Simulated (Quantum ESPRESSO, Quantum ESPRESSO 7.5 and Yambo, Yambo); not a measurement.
**Quasiparticle gap of WSe2 in Yambo**

Aim: the G0W0 gap of WSe2 on PBE, step by step.

Program: Quantum ESPRESSO 7.5 and Yambo 5.3.0. Level of theory: PBE and many-body steps on it, plane waves. Results are calculated unless marked as measured.

**1. The structure**

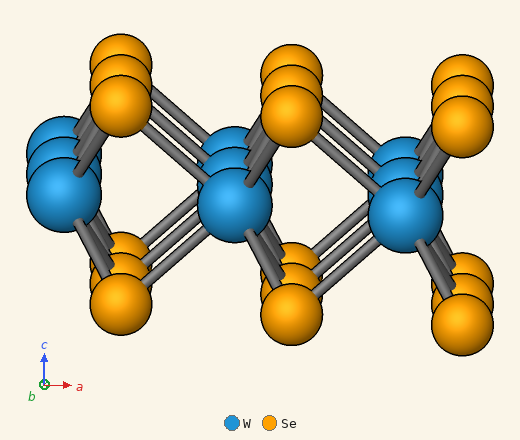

The starting structure, seen nearly edge on (tungsten blue, selenium orange). 3×3×1 cells are drawn.

The cell holds 3 atoms: 1 W and 2 Se. Its edges and angles: a = 3.322 Å, b = 3.322 Å, c = 16.000 Å, α = 90.0°, β = 90.0°, γ = 120.0°. Vacuum lies along c.

As a file:

```cif
data_structure
_symmetry_space_group_name_H-M 'P 1'
_symmetry_Int_Tables_number 1
_cell_length_a 3.3223
_cell_length_b 3.3223
_cell_length_c 16.0000
_cell_angle_alpha 90.000
_cell_angle_beta 90.000
_cell_angle_gamma 120.000
_cell_volume 152.94
loop_
_atom_site_label
_atom_site_type_symbol
_atom_site_fract_x
_atom_site_fract_y
_atom_site_fract_z
_atom_site_occupancy
W1 W 0.33333 0.66667 0.50000 1
Se2 Se 0.66667 0.33333 0.60491 1
Se3 Se 0.66667 0.33333 0.39509 1
```

The structure was relaxed with PBE. The runs that relaxed it are not among those shown. Spin-orbit coupling is left out unless a step names it.

**2. Ground state**

This step: Quantum ESPRESSO 7.5; DFT, PBE, plane waves, norm-conserving pseudopotentials.

The ground-state density comes first.

pw.in reads:

```
&control
  calculation = 'scf'
  prefix = 'x'
  outdir = 'o'
  pseudo_dir = 'pseudo'
/
&system
  ibrav = 0
  nat = 3
  ntyp = 2
  ecutwfc = 104.0
  nbnd = 36
  force_symmorphic = .true.
/
&electrons
  conv_thr = 1e-10
  electron_maxstep = 80
  mixing_beta = 0.5
/
ATOMIC_SPECIES
  W 183.84 W.upf
  Se 78.971 Se.upf
CELL_PARAMETERS angstrom
  3.3222559207 -0.0000000002 0.0000000000
  -1.6611279602 2.8771580253 0.0000000000
  0.0000000000 0.0000000000 16.0000000000
ATOMIC_POSITIONS crystal
  W 0.3333333333 0.6666666667 0.5000000000
  Se 0.6666666667 0.3333333333 0.6049054918
  Se 0.6666666667 0.3333333333 0.3950945082
K_POINTS automatic
  12 12 1 0 0 0
```

Started as:

```sh
$ OMP_NUM_THREADS=1 mpirun -n 8 pw.x -nk 8 -in pw.in > pw.out
```

What it wrote:

```text
Program PWSCF v.7.5 starts

     This program is part of the open-source Quantum ESPRESSO suite
     for quantum simulation of materials; please cite
         "P. Giannozzi et al., J. Phys.:Condens. Matter 21 395502 (2009);
         "P. Giannozzi et al., J. Phys.:Condens. Matter 29 465901 (2017);
         "P. Giannozzi et al., J. Chem. Phys. 152 154105 (2020);
     in publications or presentations arising from this work. More details at
     Message from routine setup:
     using ibrav=0 with symmetry is DISCOURAGED, use correct ibrav instead

     G-vector sticks info

     bravais-lattice index     =            0
     lattice parameter (alat)  =       6.2782  a.u.
     unit-cell volume          =    1032.0801 (a.u.)^3
     number of atoms/cell      =            3
     number of atomic types    =            2
     number of electrons       =        62.00
     number of Kohn-Sham states=           36
     kinetic-energy cutoff     =     104.0000  Ry
     charge density cutoff     =     416.0000  Ry
     scf convergence threshold =      1.0E-10
     mixing beta               =       0.5000
     number of iterations used =            8  plain     mixing
     Exchange-correlation= PBE
                           (   1   4   3   4   0   0   0)

     celldm(1)=   6.278154  celldm(2)=   0.000000  celldm(3)=   0.000000
     celldm(4)=   0.000000  celldm(5)=   0.000000  celldm(6)=   0.000000

     crystal axes: (cart. coord. in units of alat)
               a(1) = (   1.000000  -0.000000   0.000000 )
               a(2) = (  -0.500000   0.866025   0.000000 )
               a(3) = (   0.000000   0.000000   4.816005 )

     reciprocal axes: (cart. coord. in units 2 pi/alat)
               b(1) = (  1.000000  0.577350 -0.000000 )
               b(2) = (  0.000000  1.154701 -0.000000 )
               b(3) = ( -0.000000 -0.000000  0.207641 )
     Pseudo is Norm-conserving + core correction, Zval = 14.0
     Generated using ONCVPSP code by D. R. Hamann
     Using radial grid of 1396 points,  8 beta functions with:
     Pseudo is Norm-conserving + core correction, Zval = 24.0
     Generated using ONCVPSP code by D. R. Hamann
     Using radial grid of 1214 points,  6 beta functions with:
     W                14.00   183.84000     W ( 1.00)
     Se               24.00    78.97100     Se( 1.00)

     12 Sym. Ops. (no inversion) found

   Cartesian axes

     site n.     atom                  positions (alat units)
         1        W      tau(   1) = (  -0.0000000   0.5773503   2.4080023  )
         2        Se     tau(   2) = (   0.5000000   0.2886751   2.9132277  )
         3        Se     tau(   3) = (   0.5000000   0.2886751   1.9027770  )

     number of k points=    19
                       cart. coord. in units 2pi/alat
        k(    1) = (   0.0000000   0.0000000   0.0000000), wk =   0.0138889
        k(    2) = (   0.0000000   0.0962250   0.0000000), wk =   0.0833333
        k(    3) = (   0.0000000   0.1924501   0.0000000), wk =   0.0833333
        k(    4) = (   0.0000000   0.2886751   0.0000000), wk =   0.0833333
        k(    5) = (   0.0000000   0.3849002   0.0000000), wk =   0.0833333
        k(    6) = (   0.0000000   0.4811252   0.0000000), wk =   0.0833333
        k(    7) = (  -0.0000000  -0.5773503   0.0000000), wk =   0.0416667
        k(    8) = (   0.0833333   0.1443376   0.0000000), wk =   0.0833333
        k(    9) = (   0.0833333   0.2405626   0.0000000), wk =   0.1666667
        k(   10) = (   0.0833333   0.3367877   0.0000000), wk =   0.1666667
     [... 7 further rows ...]
        k(   18) = (   0.2500000   0.5292377   0.0000000), wk =   0.1666667
        k(   19) = (   0.3333333   0.5773503   0.0000000), wk =   0.0277778

     Dense  grid:   148031 G-vectors     FFT dimensions: (  45,  45, 200)

     Initial potential from superposition of free atoms

     starting charge      61.9993, renormalised to      62.0000
     Starting wfcs are   36 randomized atomic wfcs

     per-process dynamical memory:   126.5 Mb

     Self-consistent Calculation

     iteration #  1     ecut=   104.00 Ry     beta= 0.50

     Threshold (ethr) on eigenvalues was too large:
     Diagonalizing with lowered threshold

     total energy              =   -1504.86511594 Ry
     estimated scf accuracy    <       0.07276414 Ry

     iteration #  2     ecut=   104.00 Ry     beta= 0.50

     total energy              =   -1504.86793163 Ry
     estimated scf accuracy    <       0.03719403 Ry

     iteration #  3     ecut=   104.00 Ry     beta= 0.50

     total energy              =   -1504.87435312 Ry
     estimated scf accuracy    <       0.03833299 Ry

     iteration #  4     ecut=   104.00 Ry     beta= 0.50

     total energy              =   -1504.87933890 Ry
     estimated scf accuracy    <       0.00062106 Ry

     iteration #  5     ecut=   104.00 Ry     beta= 0.50

     total energy              =   -1504.87939127 Ry
     estimated scf accuracy    <       0.00006544 Ry

     iteration #  6     ecut=   104.00 Ry     beta= 0.50

     total energy              =   -1504.87940382 Ry
     estimated scf accuracy    <       0.00000539 Ry

     iteration #  7     ecut=   104.00 Ry     beta= 0.50

     total energy              =   -1504.87940460 Ry
     estimated scf accuracy    <       0.00000009 Ry

     iteration #  8     ecut=   104.00 Ry     beta= 0.50

     total energy              =   -1504.87940465 Ry
     estimated scf accuracy    <       0.00000005 Ry

     iteration #  9     ecut=   104.00 Ry     beta= 0.50

     total energy              =   -1504.87940466 Ry
     estimated scf accuracy    <          4.8E-09 Ry

     iteration # 10     ecut=   104.00 Ry     beta= 0.50

     End of self-consistent calculation

          k = 0.0000 0.0000 0.0000 ( 18441 PWs)   bands (ev):

  -205.5206-205.5206-145.0171-145.0171-145.0171-145.0171-144.9734-144.9734
   -71.7381 -45.2092 -45.2092 -45.2087 -45.2087 -45.1716 -45.1716 -45.1705
   -45.1705 -45.1573 -45.1552 -35.9525 -35.8447 -35.8447 -12.3191 -11.0921
    -3.7547   0.0315   0.0315   0.2174   1.1314   1.1314   2.0448   5.2558
     5.2558   5.4173   5.4173   6.3089

          k = 0.0000 0.0962 0.0000 ( 18457 PWs)   bands (ev):

  -205.5206-205.5206-145.0171-145.0171-145.0171-145.0171-144.9734-144.9734
   -71.7376 -45.2092 -45.2089 -45.2088 -45.2085 -45.1717 -45.1717 -45.1707
   -45.1706 -45.1571 -45.1551 -35.9497 -35.8588 -35.8480 -12.2189 -11.0416
    -3.6245  -0.2783  -0.0199   0.1286   0.9599   1.1739   2.0112   4.9843
     5.0231   5.2876   5.4326   6.5632

          k = 0.0000 0.1925 0.0000 ( 18451 PWs)   bands (ev):

  -205.5206-205.5206-145.0171-145.0171-145.0171-145.0171-144.9734-144.9734
   -71.7360 -45.2090 -45.2089 -45.2082 -45.2078 -45.1718 -45.1718 -45.1711
   -45.1706 -45.1568 -45.1547 -35.9419 -35.8971 -35.8569 -11.9319 -10.8973
    -3.2625  -1.0250  -0.5401   0.3972   0.5579   1.0395   1.8311   4.4408
     4.8413   4.9938   5.8299   6.9785

          k = 0.0000 0.2887 0.0000 ( 18472 PWs)   bands (ev):

     [... further k-points ...]

     highest occupied, lowest unoccupied level (ev):     2.3671    3.9104

!    total energy              =   -1504.87940466 Ry
     estimated scf accuracy    <          4.4E-11 Ry

     The total energy is the sum of the following terms:
     one-electron contribution =   -4347.46165653 Ry
     hartree contribution      =    2110.15751376 Ry
     xc contribution           =    -148.54710853 Ry
     ewald contribution        =     880.97184663 Ry

     convergence has been achieved in  10 iterations

     XML data file, charge density, pseudopotentials, collected wavefunctions

=------------------------------------------------------------------------------=
   JOB DONE.
=------------------------------------------------------------------------------=
```

Elapsed: 58 s, on 8 MPI ranks of Arm Neoverse V1, shared host; peak memory 1.6 GiB.

This step gave:

* total energy: -20474.9274 eV
* gap: 1.543 eV
* k of the valence top: 0.3333, 0.3333, 0
* k of the conduction bottom: 0.3333, 0.3333, 0
* least direct gap: 1.543 eV

The gap is direct, at (0.333, 0.333, 0.000).

**3. Empty states on the mesh, 6×6×1 mesh, 102 bands**

The sums over transitions need many empty states on a uniform mesh; this step solves for them.

pw.in: that of step 2 with these lines changed.

```diff
@@ -1,3 +1,3 @@
 &control
-  calculation = 'scf'
+  calculation = 'nscf'
   prefix = 'x'
@@ -11,3 +11,3 @@
   ecutwfc = 104.0
-  nbnd = 36
+  nbnd = 102
   force_symmorphic = .true.
@@ -15,5 +15,6 @@
 &electrons
-  conv_thr = 1e-10
+  conv_thr = 1e-9
   electron_maxstep = 80
-  mixing_beta = 0.5
+  diago_full_acc = .true.
+  diago_thr_init = 5e-6
 /
@@ -31,2 +32,2 @@
 K_POINTS automatic
-  12 12 1 0 0 0
+  6 6 1 0 0 0
```

Started as:

```sh
$ OMP_NUM_THREADS=1 mpirun -n 8 pw.x -nk 4 -in pw.in > pw.out
```

What it wrote:

```text
[banner, memory and clock lines left out]
Program PWSCF v.7.5 starts

     Atomic positions and unit cell read from directory:
     o/x.save/

     Message from routine setup:
     using ibrav=0 with symmetry is DISCOURAGED, use correct ibrav instead

     bravais-lattice index     =            0
     lattice parameter (alat)  =       6.2782  a.u.
     unit-cell volume          =    1032.0801 (a.u.)^3
     number of atoms/cell      =            3
     number of atomic types    =            2
     number of electrons       =        62.00
     number of Kohn-Sham states=          102
     kinetic-energy cutoff     =     104.0000  Ry
     charge density cutoff     =     416.0000  Ry
     Exchange-correlation= PBE
                           (   1   4   3   4   0   0   0)

     celldm(1)=   6.278154  celldm(2)=   0.000000  celldm(3)=   0.000000
     celldm(4)=   0.000000  celldm(5)=   0.000000  celldm(6)=   0.000000

     crystal axes: (cart. coord. in units of alat)
               a(1) = (   1.000000  -0.000000   0.000000 )
               a(2) = (  -0.500000   0.866025   0.000000 )
               a(3) = (   0.000000   0.000000   4.816005 )

     reciprocal axes: (cart. coord. in units 2 pi/alat)
               b(1) = (  1.000000  0.577350 -0.000000 )
               b(2) = (  0.000000  1.154701 -0.000000 )
               b(3) = ( -0.000000 -0.000000  0.207641 )
     Pseudo is Norm-conserving + core correction, Zval = 14.0
     Generated using ONCVPSP code by D. R. Hamann
     Using radial grid of 1396 points,  8 beta functions with:
     Pseudo is Norm-conserving + core correction, Zval = 24.0
     Generated using ONCVPSP code by D. R. Hamann
     Using radial grid of 1214 points,  6 beta functions with:
     W                14.00   183.84000     W ( 1.00)
     Se               24.00    78.97100     Se( 1.00)

     12 Sym. Ops. (no inversion) found

   Cartesian axes

     site n.     atom                  positions (alat units)
         1        W      tau(   1) = (  -0.0000000   0.5773503   2.4080023  )
         2        Se     tau(   2) = (   0.5000000   0.2886751   2.9132277  )
         3        Se     tau(   3) = (   0.5000000   0.2886751   1.9027770  )

     number of k points=     7
                       cart. coord. in units 2pi/alat
        k(    1) = (   0.0000000   0.0000000   0.0000000), wk =   0.0555556
        k(    2) = (   0.0000000   0.1924501   0.0000000), wk =   0.3333333
        k(    3) = (   0.0000000   0.3849002   0.0000000), wk =   0.3333333
        k(    4) = (  -0.0000000  -0.5773503   0.0000000), wk =   0.1666667
        k(    5) = (   0.1666667   0.2886751   0.0000000), wk =   0.3333333
        k(    6) = (   0.1666667   0.4811252   0.0000000), wk =   0.6666667
        k(    7) = (   0.3333333   0.5773503   0.0000000), wk =   0.1111111

     Dense  grid:   148031 G-vectors     FFT dimensions: (  45,  45, 200)

     The potential is recalculated from file :
     o/x.save/charge-density

     Starting wfcs are   36 randomized atomic wfcs +   66 random wfcs

     Band Structure Calculation

     End of band structure calculation

          k = 0.0000 0.0000 0.0000 ( 18441 PWs)   bands (ev):

  -205.5206-205.5206-145.0171-145.0171-145.0171-145.0171-144.9735-144.9735
   -71.7381 -45.2093 -45.2093 -45.2088 -45.2088 -45.1717 -45.1717 -45.1706
   -45.1706 -45.1573 -45.1553 -35.9525 -35.8446 -35.8446 -12.3191 -11.0921
    -3.7547   0.0315   0.0315   0.2174   1.1314   1.1314   2.0448   5.2558
[...]
32.6333  32.6333  32.8664  32.8664  33.9327  34.0542

          k = 0.0000 0.1925 0.0000 ( 18451 PWs)   bands (ev):

  -205.5206-205.5206-145.0171-145.0171-145.0171-145.0171-144.9735-144.9735
[...]
33.1180  33.6251  33.6566  34.1055  34.4628  34.8084

          k = 0.0000 0.3849 0.0000 ( 18462 PWs)   bands (ev):

  -205.5206-205.5206-145.0172-145.0172-145.0171-145.0171-144.9735-144.9735
[...]
29.4519  29.5131  29.5270  30.2912  30.5171  30.5735  31.0525  31.2068
    31.6869  31.9543  32.6840  32.7152  32.9301  33.6009  33.7085  33.7964
    33.9029  34.8369  35.2598  35.5557  35.6648  36.4219

          k =-0.0000-0.5774 0.0000 ( 18536 PWs)   bands (ev):

     [... further k-points ...]

     highest occupied, lowest unoccupied level (ev):     2.3671    3.9104

     XML data file, pseudopotentials, collected wavefunctions
```

The job ended after 24 s (8 MPI ranks; peak memory 1.2 GiB; 3.1 min of CPU time).

Numbers from this step:

```
gap                                                           : 1.543 eV
k of the valence top                                          : 0.3333, 0.3333, 0
k of the conduction bottom                                    : 0.3333, 0.3333, 0
least direct gap                                              : 1.543 eV
k points computed                                             : 7
lowest point of the top converged band, above the valence top : 31.69 eV
```

On this mesh the gap is 1.543 eV.

**4. Conversion and set-up**

This step: Yambo 5.3.0; conversion and set-up on PBE, plane waves, norm-conserving pseudopotentials.

The states are converted to the many-body program's format and the q mesh is built.

Started as:

```sh
$ (cd o/x.save; p2y > p2y.log; mv SAVE ../..); yambo > setup.log
```

What it wrote:

```text
 Yambo, version 5.3.0

 [02] CORE Variables Setup
 =========================

  [02.01] Unit cells
  ==================

  Cell kind             :  HCP
  Atoms in the cell     :  W  Se
  number of W  atoms    :  1
  number of Se atoms    :  2

  List of atomic masses
  Mass of W     :  183.8400
  Mass of Se    :  78.97100

  List of atomic coordinates    : [cc]
  W1       : -0.12494E-09   3.6247       15.118      order 1
  Se1       :   3.13908   1.81235  18.28969  order 2
  Se2       :   3.13908   1.81235  11.94593  order 3

  Alat factors          :   6.27815   5.43704  30.23562 [a.u.]
  Direct lattice volume :   1032.08    [a.u.]
  Direct lattice vectors:  A[ 1 ]  A[ 2 ]  A[ 3 ]
   A[ 1 ]:   1.0000     -0.69513E-10   0.0000      [iru]
    6.2782     -0.37795E-09   0.0000      [cc]
   A[ 2 ]: -0.500000  1.000000  0.000000  [iru]
  -3.139077  5.437041  0.000000  [cc]
   A[ 3 ]:  0.000000  0.000000  1.000000  [iru]
    0.00000   0.00000  30.23562  [cc]

  Recip. lattice volume :  0.240340 [a.u.]
  Recip. lattice vectors:  B[ 1 ]  B[ 2 ]  B[ 3 ]
   B[ 1 ]:  1.000000  0.500000  0.000000  [iku]
   1.000801  0.577813 -0.000000  [cc]
   B[ 2 ]:  0.69513E-10   1.0000       0.0000      [iku]
   0.69569E-10   1.1556      -0.0000      [cc]
   B[ 3 ]:  0.000000  0.000000  1.000000  [iku]
  -0.000000 -0.000000  0.207807  [cc]

  [02.02] Symmetries
  ==================

  Inversion symmetry    : yes
  Spatial inversion     : no
  Inversion index       :  13
  K-space Time-reversal : yes
  Magnetic symmetries   : no
  Time-reversal derived K-space symmetries:  13  24
  Group table correct   : yes
  Symmetries units      :  [cc]

   [S  1]:   1.0000     -0.88614E-26   0.0000     -0.11648E-15   1.0000       0.0000       0.0000       0.0000       1.0000
   [S  2]:  -1.0000      0.12040E-09   0.0000      0.10427E-09   1.0000       0.0000       0.0000       0.0000      -1.0000
   [S  3]: -0.500000  0.866025  0.000000 -0.866025 -0.500000  0.000000  0.000000  0.000000  1.000000
[...]
[S  9]: -0.500000 -0.866025  0.000000  0.866025 -0.500000  0.000000  0.000000  0.000000 -1.000000
   [S 10]: -0.500000  0.866025  0.000000 -0.866025 -0.500000  0.000000  0.000000  0.000000 -1.000000
     [... 12 further rows ...]
   [S*23]: -0.500000 -0.866025 -0.000000 -0.866025  0.500000 -0.000000 -0.000000 -0.000000 -1.000000
   [S*24]: -0.500000  0.866025 -0.000000  0.866025  0.500000 -0.000000 -0.000000 -0.000000 -1.000000

  [02.03] Reciprocal space
  ========================

  nG shells         :   6695
  nG charge         :  148031
  nG WFs            :  21953
  nC WFs            :  18558
  G-vecs. in first 80 shells:  [ Number ]
     1    3    5    7    9   11   17   29   41
    43   55   67   69   81   83   95  107  109
   115  127  139  151  153  165  177  189  201
[...]
777   789   801   803   815   827   851   863
  ...
[...]
K/Q-points units:
  rlu = crystal or reduced units; cc = cartesian coordinates; iku = interal k-units

  K [1]          [rlu]:  0.000000  0.000000  0.000000
         WF components:  18441
  K [2]          [rlu]:  0.62747E-26  0.16667       0.0000
         WF components:  18451
  K [3]          [rlu]:  0.28558E-26  0.33333       0.0000
         WF components:  18462
  K [4]          [rlu]: -0.57374E-26 -0.50000       0.0000
         WF components:  18536
  K [5]          [rlu]:  0.166667  0.166667  0.000000
         WF components:  18496
  K [6]          [rlu]:  0.166667  0.333333  0.000000
         WF components:  18484
  K [7]          [rlu]:  0.333333  0.333333  0.000000
         WF components:  18558

  [02.05] Energies & Occupations
  ==============================

  [X] === General ===
  [X] Electronic Temperature                        :  0.000000  0.000000 [eV K]
  [X] Bosonic    Temperature                        :  0.000000  0.000000 [eV K]
  [X] Finite Temperature mode                       : no
  [X] El. density                                   :  0.40539E+24 [cm-3]
  [X] Fermi Level                                   :  2.367109 [eV]

  [X] === Gaps and Widths ===
  [X] Conduction Band Min                           :  1.543319 [eV]
  [X] Valence Band Max                              :  0.000000 [eV]
  [X] Filled Bands                                  :  31
  [X] Empty Bands                                   :   32  102
  [X] Direct Gap                                    :  1.543319 [eV]
  [X] Direct Gap localized at k                     :   7
  [X] Indirect Gap                                  :  1.543319 [eV]
  [X] Indirect Gap between kpts                     :   7   7
  [X] Last valence band width                       :  1.198492 [eV]
  [X] 1st conduction band width                     :  1.345355 [eV]

  E @ K [1]:  [eV]
  -207.8877 -207.8877 -147.3842 -147.3842 -147.3842 -147.3842 -147.3406 -147.3406
[...]
occ @ K [1]
[...]
E @ K [2]:  [eV]
[...]
occ @ K [2]
[...]
E @ K [3]:  [eV]
[...]
occ @ K [3]
[...]
E @ K [4]:  [eV]
[...]
occ @ K [4]
[...]
E @ K [5]:  [eV]
[...]
occ @ K [5]
[...]
E @ K [6]:  [eV]
[...]
occ @ K [6]
[...]
E @ K [7]:  [eV]
[...]
occ @ K [7]
[...]
0.000000  0.000000  0.000000  0.000000  0.000000  0.000000  0.000000  0.000000
   0.000000  0.000000  0.000000  0.000000  0.000000  0.000000  0.000000  0.000000

 [03] Transferred momenta grid and indexing
 ==========================================

 IBZ Q-points                                      :   7
 BZ  Q-points                                      :   36

 K/Q-points units:
 rlu = crystal or reduced units; cc = cartesian coordinates; iku = interal k-units

 Q [1]          [rlu]:  0.000000  0.000000  0.000000
 Q [2]          [rlu]: -0.22416E-16  0.16667       0.0000
 Q [3]          [rlu]: -0.44832E-16  0.33333       0.0000
 Q [4]          [rlu]:  0.67248E-16 -0.50000       0.0000
 Q [5]          [rlu]:  0.166667  0.166667  0.000000
 Q [6]          [rlu]:  0.166667  0.333333  0.000000
 Q [7]          [rlu]:  0.333333  0.333333  0.000000

  [03.01] X indexes
  =================

   [03.01.01] Sigma indexes
   ========================

 [06] Game Over & Game summary
```

[end of part 1 of 2]

[Paths, hosts, dates, memory and timing lines, banners, echoed tables and standing remarks are left out of the program output.]

[Logs are printed without paths, hosts, clocks, repeated set-up lines and the standing remarks that a program may print on its own settings, such as how far it seeks lower states.]

[Runs of the session that timed out or met a known fault of the program may be left out.]

[Hosts, paths, dates, database ids (printed as entryN), source tags and the programs' standing remarks are cut or masked in the printed files.]
